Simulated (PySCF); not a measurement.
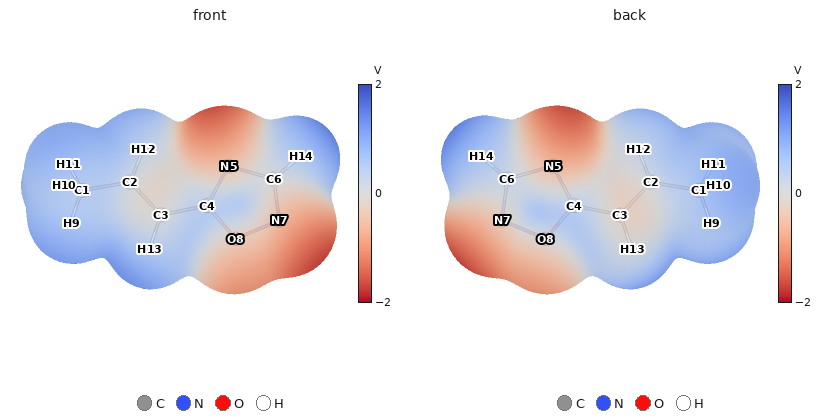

*C5H6N2O (SMILES C/C=C/c1ncno1). The molecular electrostatic potential painted on the density surface at 0.002 e/bohr³, seen from the front and from behind; the colour scale runs from red (negative) to blue (positive).*

Geometry: GFN2-xTB, MD frame at 250 fs, 200 K.

The calculation used PBE0/pcSseg-1, SCF density, gas phase, non-relativistic in PySCF.

| atom | x (Å) | y (Å) | z (Å) |
| --- | --- | --- | --- |
| C | 2.5866 | 0.5999 | 0.1276 |
| C | 1.1622 | 0.4873 | 0.4720 |
| C | 0.3241 | -0.3491 | -0.1491 |
| C | -1.0504 | -0.3851 | 0.1640 |
| N | -1.7454 | 0.3864 | 1.0060 |
| C | -3.0506 | -0.1281 | 0.8637 |
| N | -3.1586 | -0.9579 | -0.0770 |
| O | -1.8358 | -1.1799 | -0.5148 |
| H | 2.9148 | 0.1676 | -0.8124 |
| H | 3.2742 | 0.2342 | 0.8613 |
| H | 2.8073 | 1.6758 | 0.0994 |
| H | 0.7243 | 1.1536 | 1.1894 |
| H | 0.6888 | -0.8885 | -1.0378 |
| H | -3.8807 | 0.2496 | 1.3873 |

**Which sites attract a positive test charge, and which a negative one?**

A positive charge is drawn to the negative regions and a negative charge to the positive ones. The most negative region (about −1.7 V) lies over N7, the most positive (about +1.4 V) over H14. N7 is a likely acceptor of a hydrogen bond.

**How polar is the molecule by this calculation?**

Its dipole moment is 3.02 D.

The PBE0/pcSseg-1 NMR shielding run behind this (14 atoms in its input) took 66 s on one thread (processor not recorded).
